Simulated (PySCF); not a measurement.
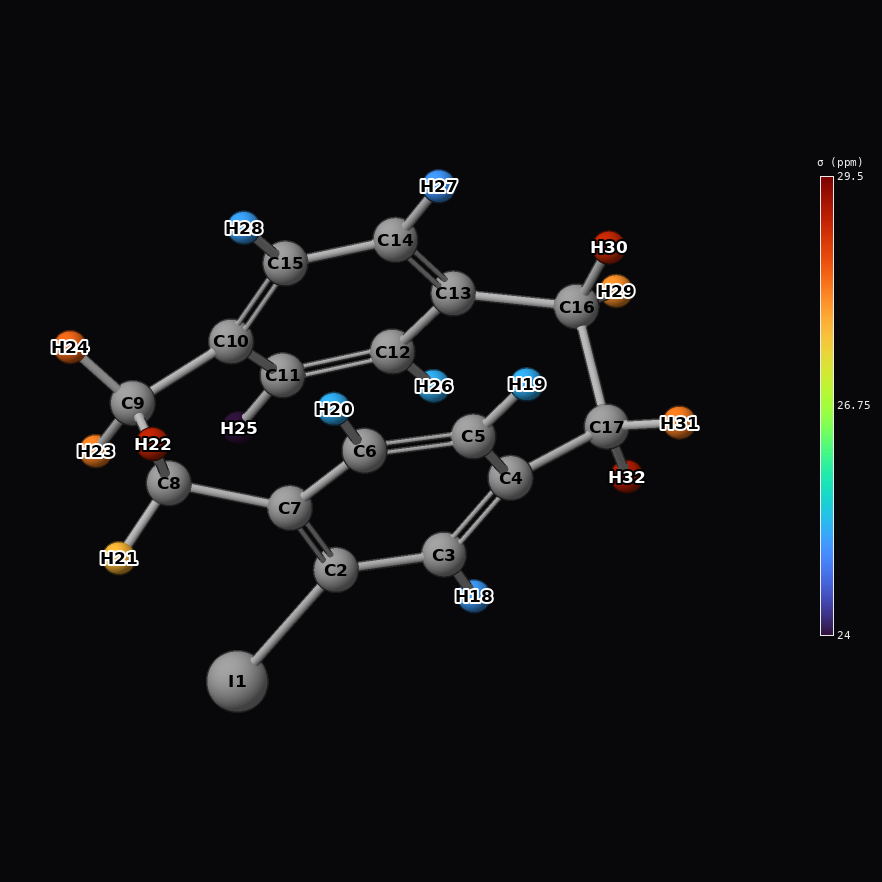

Atoms are coloured by their isotropic NMR shieldings (H only, the others grey). Computed geometry: GFN2-xTB optimisation. No frequency run is at hand to confirm it as a minimum. Level of theory: GIAO KT2/pcSseg-1 (def2-SVP on I) NMR shielding, non-relativistic, gas phase, but for def2 core potentials on I (PySCF 2.14.0).

Which H atom is the most shielded (lowest chemical shift)?

Answer. H32 (29.06 ppm).

Which H atom is the least shielded (highest chemical shift)?

Answer. H25 (24.02 ppm).

How wide is the range of H shifts?

Answer. 5.04 ppm.

List the isotropic NMR shieldings of the H atoms.

```csv
atom,σ (ppm)
H18,25.13
H19,25.28
H20,25.28
H21,27.69
H22,28.94
H23,28.08
H24,28.28
H25,24.02
H26,25.29
H27,25.09
H28,25.16
H29,27.99
H30,28.89
H31,28.13
H32,29.06
```

The geometry is semi-empirical. Around I such bond lengths and angles can be off by a tenth of an ångström or more and by several degrees, and values that hang on the shape move with them.

The KT2/pcSseg-1 I:def2-SVP NMR shielding run behind this (32 atoms in its input) took 1.9 min on one thread of Arm Neoverse N1, with a peak memory of 0.63 GiB. The host was shared with other jobs.
